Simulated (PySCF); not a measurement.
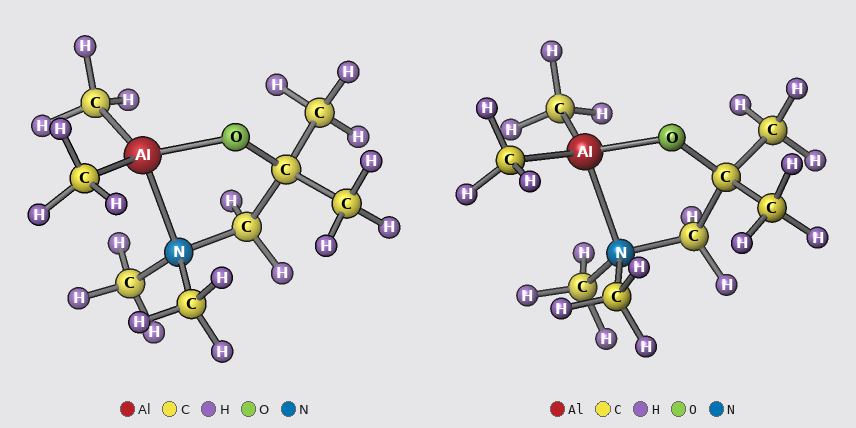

Two views of one molecule.

Computed geometry: PBE0-D3(BJ)/def2-SVP optimisation. No frequency run is at hand to confirm it as a minimum.

Count the atoms of each element.

C8H20AlNO, 31 atoms: 8 carbon, 20 hydrogen, 1 aluminium, 1 nitrogen and 1 oxygen.

What is the point group of this geometry?

C1.

How many bonds of each kind are drawn?

20 C–H, 3 C–N, 3 C–C, 2 C–Al, 1 Al–N, 1 C–O, 1 Al–O. Sticks follow a distance rule.

Run time: the PBE0-D3(BJ)/def2-SVP geometry optimisation behind this (31 atoms in its input) took 4 min (wall time) on 2 threads of AMD EPYC 7B13, with a peak memory of 1.6 GiB. The host was shared with other jobs, which can slow a run.
